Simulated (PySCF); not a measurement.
**Excited-state calculation of C₆H₄F₄**

- system: C₆H₄F₄
- method: TDA revPBE/6-31G*, vertical, gas phase, core orbitals frozen in the response (PySCF 2.14.0)

The geometry comes from this level: GFN2-xTB. It belongs to a series of runs on one base structure; here: revPBE/6-31G*; 3 states, TDA.

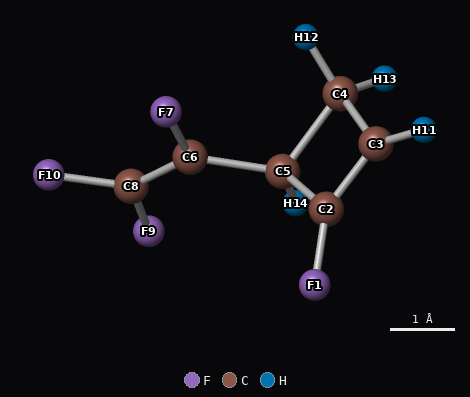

Figure 1. The structure as given in the input (ball-and-stick view, seen at a tilt; atoms are numbered from 1 in the order of the input). Bond lengths as drawn: C–C 1.32 to 1.56 Å, C–F 1.32 to 1.35 Å and C–H 1.07 to 1.09 Å.

**Input**
```
{"job": {"kind": "uv", "xc": "revPBE", "basis": "6-31G*", "nstates": 3, "ntriplets": 5, "tda": true}, "charge": 0, "multiplicity": 1}
F     -1.144615     2.311806     0.149061
C     -1.129779     1.018044    -0.160994
C     -2.052259     0.086788    -0.352229
C     -1.019174    -0.976832    -0.639472
C      0.063247     0.131785    -0.431210
C      0.990208    -0.073929     0.716231
F      0.425207    -0.511215     1.857189
C      2.298234     0.157867     0.702437
F      2.944013     0.584139    -0.377373
F      3.132299    -0.007187     1.715467
H     -3.122735     0.061990    -0.326312
H     -0.976474    -1.780439     0.092352
H     -1.043466    -1.393166    -1.643976
H      0.634615     0.389878    -1.323338
```

The first line tells a small driver script what to run in PySCF; the rest is the geometry in Å.

Machine: 1 CPU thread, shared host.

Command:
```bash
OMP_NUM_THREADS=1 python <driver script> task.json out
```

**Log**
```
coarse grid: 13344 points
cycle   1  E = -629.9921832768  dE =  1.588e+00  |g| = 9.033e-01  |ddm| = 3.984e+00
cycle   2  E = -629.5872610905  dE =  4.049e-01  |g| = 1.726e+00  |ddm| = 2.228e+00
cycle   3  E = -630.1250732876  dE = -5.378e-01  |g| = 2.579e-01  |ddm| = 1.620e+00
cycle   4  E = -630.1385815343  dE = -1.351e-02  |g| = 1.051e-01  |ddm| = 3.792e-01
cycle   5  E = -630.1406161202  dE = -2.035e-03  |g| = 4.127e-02  |ddm| = 1.313e-01
cycle   6  E = -630.1409789203  dE = -3.628e-04  |g| = 1.328e-02  |ddm| = 4.657e-02
cycle   7  E = -630.1410170011  dE = -3.808e-05  |g| = 3.662e-03  |ddm| = 1.527e-02
cycle   8  E = -630.1410194390  dE = -2.438e-06  |g| = 1.419e-03  |ddm| = 4.918e-03
final grid: 135152 points
cycle   9  E = -630.0992353730  dE = -4.001e-05  |g| = 1.547e-02  |ddm| = 3.936e-02
cycle  10  E = -630.0990764795  dE =  1.589e-04  |g| = 3.160e-02  |ddm| = 4.418e-02
cycle  11  E = -630.0992848747  dE = -2.084e-04  |g| = 4.393e-03  |ddm| = 3.168e-02
cycle  12  E = -630.0992894210  dE = -4.546e-06  |g| = 1.246e-03  |ddm| = 5.377e-03
cycle  13  E = -630.0992897684  dE = -3.474e-07  |g| = 3.313e-04  |ddm| = 1.580e-03
cycle  14  E = -630.0992897911  dE = -2.272e-08  |g| = 1.013e-04  |ddm| = 4.251e-04
cycle  15  E = -630.0992897932  dE = -2.032e-09  |g| = 3.992e-05  |ddm| = 1.239e-04
cycle  16  E = -630.0992897936  dE = -4.052e-10  |g| = 8.725e-06  |ddm| = 4.709e-05
```

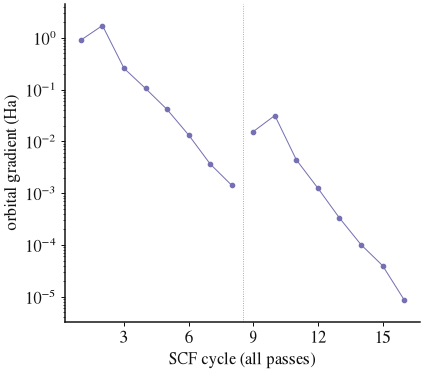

Figure 2. Convergence of the self-consistent field: orbital gradient against the SCF cycle. The dotted line marks the change from a coarse to the final integration grid. The first 8 cycles use a coarse grid, the final grid takes over at cycle 9, and the field converges after 16 cycles in all.

```
converged SCF energy = -630.0992897936

Static polarisability (au): isotropic 61.617, principal 46.837 52.467 85.548

Singlet excitations
state   eV       nm        f      main configurations
  1   5.2822    234.7   0.00882   H->L 0.75, H->L+1 0.23
  2   5.9478    208.5   0.01127   H-1->L+1 0.63, H-1->L 0.34
  3   6.8389    181.3   0.00307   H->L+2 0.82

Triplet excitations (Tamm-Dancoff, eV): 4.4545 4.6141 5.2346 5.8942 6.3135
```

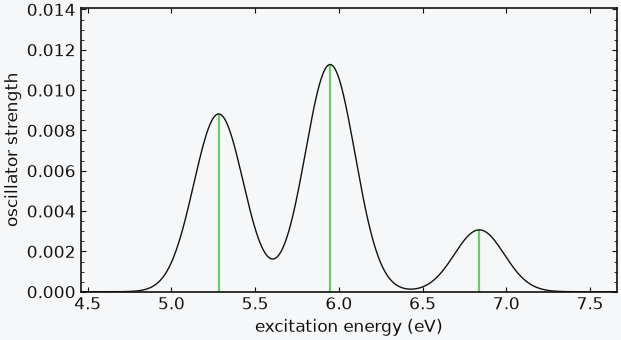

Figure 3. Computed excitations as sticks (degenerate states added up, dark ones marked on the axis), with a Gaussian envelope of 0.35 eV full width at half maximum, scaled to the tallest. Of the 3 states the lowest lies at 5.28 eV (f = 0.009); the strongest line is at 5.95 eV, or 208 nm (f = 0.011).

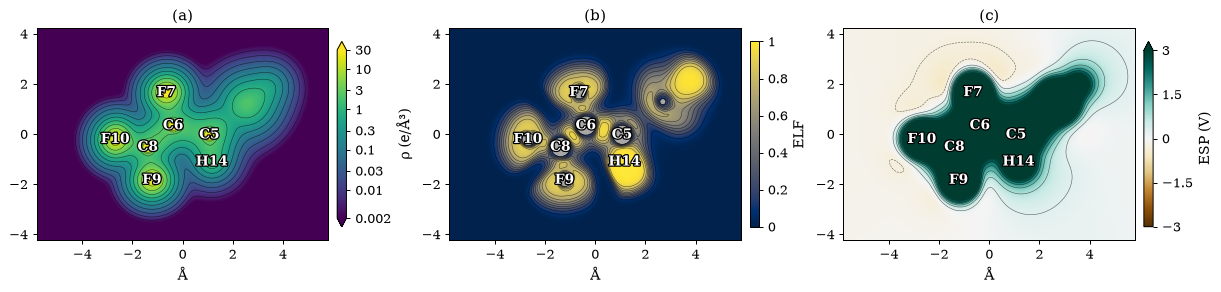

Figure 4. (a) total electron density; (b) electron localisation function; (c) molecular electrostatic potential on the plane of atoms F7, C6 and C8. Grey discs, where drawn, cover atomic cores. The section cuts through C, F and H sites. C–F (1.32 Å): ρ is about 2.4 e/Å³ halfway; the ELF peaks at about 0.85 between the atoms, which marks a polar covalent bond. C–C (1.33 Å): ρ at the midpoint is about 2.4 e/Å³; the ELF peaks at about 0.95 between the atoms; a multiple bond by its length, whose ELF region spreads away from the axis. C–C (1.49 Å): ρ at the midpoint is about 1.8 e/Å³; the ELF peaks at about 0.95 between the atoms (a shared electron pair).

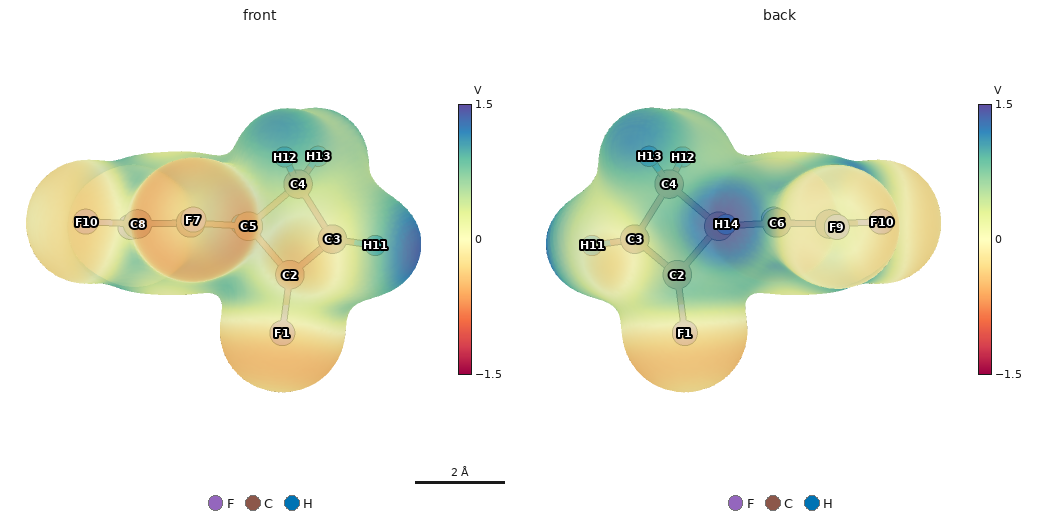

Figure 5. The molecular electrostatic potential painted on the density surface at 0.004 e/bohr³, seen face on and from behind; the colour scale runs from red (negative) to blue (positive). Its dipole moment is 1.66 D.

**Results in brief**

| quantity | value |
| --- | --- |
| outcome | converged |
| total energy | −630.099290 hartree |
| HOMO | −5.38 eV |
| LUMO | −0.27 eV |
| dipole moment | 1.66 D |
| mean polarisability | 61.62 a.u. |
| lowest singlet excitation | 5.28 eV |
| wall time | 31 s |
| peak memory | 0.5 GiB |

**Notes**

Settings chosen away from the usual ones: revPBE/6-31G*; 3 states, TDA.

Hardware: one thread of Arm Neoverse V2. The machine was shared with other jobs.
